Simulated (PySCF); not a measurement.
**One shape, several levels: C3H7BN (SMILES C=CCB[NH])**

We compute a comparison of 3 runs (UHF/pc-0, UHF/pc-1, UHF/aug-pc-1) of C3H7BN. Input form: a Python script.

The results are computed with PySCF 2.14.0.

### Step 1. The structure to begin with

C3H7BN: 12 atoms, total charge 0, spin state doublet. SMILES: `C=CCB[NH]`. Geometry: relaxed at GFN2-xTB. This is one conformer, not always the lowest.

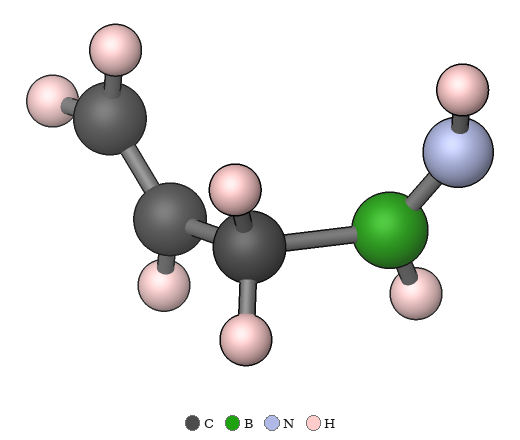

The structure, seen from a chosen angle (carbon dark grey, boron green, nitrogen light blue, hydrogen pink).

### Step 2. The energy at UHF/pc-0 (run 1)

Contents of calc.py:

```python
from pyscf import gto, scf

mol = gto.M(
    atom='''
C     -1.978109     1.281367     2.863086
C     -0.513741    -0.582999     2.021421
C      1.553185    -0.247195     0.219378
B      0.531391    -1.288472    -2.621334
N      0.437094     0.284234    -4.513403
H     -3.490929     0.954935     4.182947
H     -1.694121     3.206941     2.265517
H     -0.877097    -2.503660     2.626474
H      3.166123    -1.452217     0.620095
H      2.134087     1.714133     0.057467
H      0.002853    -3.432876    -2.672734
H      0.729245     2.065811    -5.048914
''',
    basis='pc-0',
    max_memory=1860,
    unit='bohr',
    spin=1,
    verbose=3,
    charge=0,
)

myscf = scf.UHF(mol)
myscf.conv_tol = 1e-10
myscf.kernel()
if not myscf.converged:
    myscf = myscf.newton().run(myscf.mo_coeff, myscf.mo_occ)

e_final = myscf.e_tot
print('E(%s) = %.9f' % ('HF', e_final))
```

Command:

```sh
$ OMP_NUM_THREADS=1 python calc.py
```

Log:

```text
converged SCF energy = -196.224531211991  <S^2> = 0.84514677  2S+1 = 2.0929852
E(HF) = -196.224531212
```

Wall time 1.4 s (1 thread of Arm Neoverse V1, shared host); peak memory 0.11 GiB.

### Step 3. A single-point energy at UHF/pc-1 (run 2)

Contents of input.py:

```python
from pyscf import gto

mol = gto.Mole()
mol.atom = '''
C     -1.978109     1.281367     2.863086
C     -0.513741    -0.582999     2.021421
C      1.553185    -0.247195     0.219378
B      0.531391    -1.288472    -2.621334
N      0.437094     0.284234    -4.513403
H     -3.490929     0.954935     4.182947
H     -1.694121     3.206941     2.265517
H     -0.877097    -2.503660     2.626474
H      3.166123    -1.452217     0.620095
H      2.134087     1.714133     0.057467
H      0.002853    -3.432876    -2.672734
H      0.729245     2.065811    -5.048914
'''
mol.spin = 1
mol.unit = 'bohr'
mol.max_memory = 1860
mol.verbose = 3
mol.basis = 'pc-1'
mol.build()

mf = mol.UHF()
mf.conv_tol = 1e-10
mf.kernel()
if not mf.converged:
    mf = mf.newton().run(mf.mo_coeff, mf.mo_occ)

energy = mf.e_tot
print('E(%s) = %.9f' % ('HF', energy))
```

Command:

```sh
$ OMP_NUM_THREADS=1 python input.py
```

Log:

```text
converged SCF energy = -196.710028711389  <S^2> = 0.81320322  2S+1 = 2.0622349
E(HF) = -196.710028711
```

Run time: 6.3 s. Hardware: 1 thread of Arm Neoverse V1, shared host; peak memory 0.24 GiB.

### Step 4. A single-point energy at UHF/aug-pc-1 (run 3)

Contents of start.xyz:

```xyz
12

C     -1.046770     0.678070     1.515080
C     -0.271860    -0.308510     1.069690
C      0.821910    -0.130810     0.116090
B      0.281200    -0.681830    -1.387150
N      0.231300     0.150410    -2.388390
H     -1.847320     0.505330     2.213520
H     -0.896490     1.697040     1.198860
H     -0.464140    -1.324880     1.389870
H      1.675440    -0.768480     0.328140
H      1.129310     0.907080     0.030410
H      0.001510    -1.816600    -1.414350
H      0.385900     1.093180    -2.671770
```

Contents of calc.py:

```python
# C=CCB[NH]
from pyscf import gto, scf

molecule = gto.M(
    atom='start.xyz',
    charge=0,
    spin=1,
    basis='aug-pc-1',
    max_memory=1860,
    verbose=4,
)

mf = scf.UHF(molecule)
mf.conv_tol = 1e-10
mf.kernel()
if not mf.converged:
    mf = mf.newton().run(mf.mo_coeff, mf.mo_occ)

etot = mf.e_tot
print('Final energy', etot)
```

Command:

```sh
$ OMP_NUM_THREADS=1 python calc.py
```

Log:

```text
PySCF version 2.14.0

[... 148 lines left out ...]
converged SCF energy = -196.719449433914  <S^2> = 0.81583736  2S+1 = 2.064788
Final energy -196.71944943391364
```

It took 42 s on 1 thread of Arm Neoverse V1, shared host; peak memory 1.1 GiB.

### Step 5. The series

```tsv
run	level	energy (Eh)	dipole moment (D)	HOMO energy (eV)	LUMO energy (eV)	wall time
1	UHF/pc-0	-196.224531	1.44	-9.39	2.18	1.4 s
2	UHF/pc-1	-196.710029	1.47	-9.23	1.82	6.3 s
3	UHF/aug-pc-1	-196.719449	1.36	-9.21	0.72	42 s
```

### Step 6. Outcome

| quantity | value |
| --- | --- |
| run 3: total energy | -196.71945 Eh |
| run 3: dipole moment | 1.36 D |
| run 3: HOMO energy (highest over α and β) | -9.21 eV |
| run 3: LUMO energy (lowest over α and β) | 0.72 eV |
| run 3: ⟨S²⟩ | 0.816 |

The dipole moment (its size) runs from 1.36 D (UHF/aug-pc-1) to 1.47 D (UHF/pc-1). All runs together took 50 s, the longest 42 s.
